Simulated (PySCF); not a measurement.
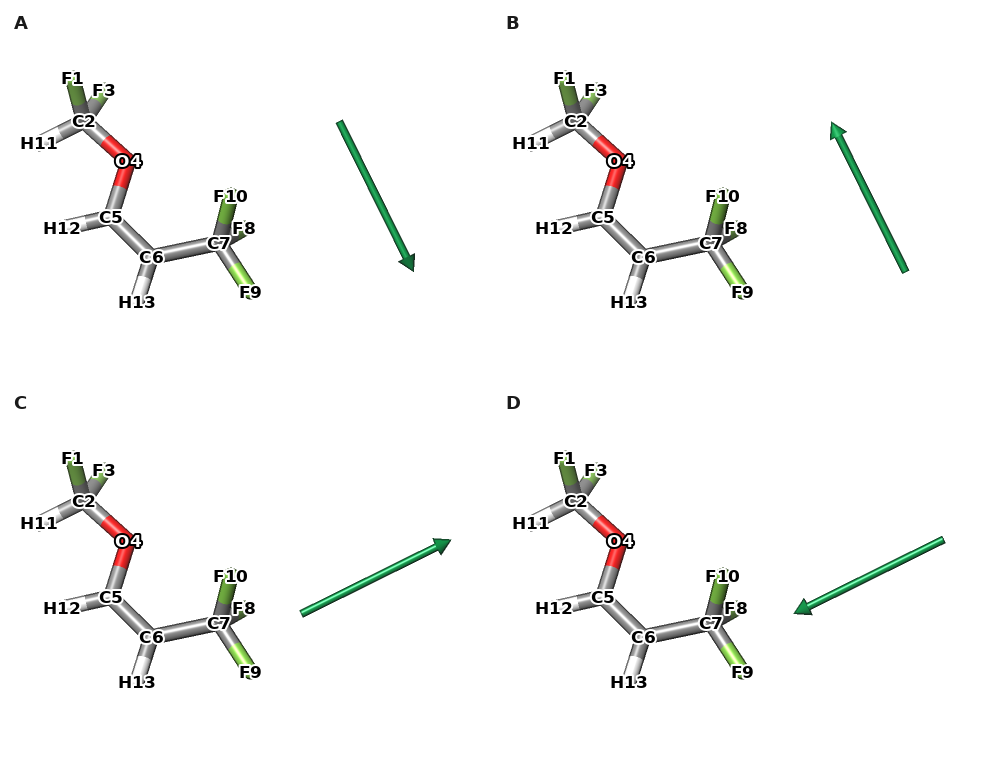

The same molecule four times, each with an arrow. The geometry was computed by an optimisation with GFN2-xTB. No frequency run is at hand to confirm it as a minimum. Properties computed with PBE0/pcSseg-1, gas phase (PySCF 2.14.0).

Which arrow points along the dipole moment, from the negative to the positive end?

Answer. D. The dipole moment is 4.43 D; it points from the side of F10 to the side of H12 (the outermost atoms at the two ends).

The PBE0/pcSseg-1 NMR shielding run behind this (13 atoms in its input) needed 51 s (wall time) on one thread of Arm Neoverse N1, with a peak memory of 0.81 GiB. The host was shared with other jobs.
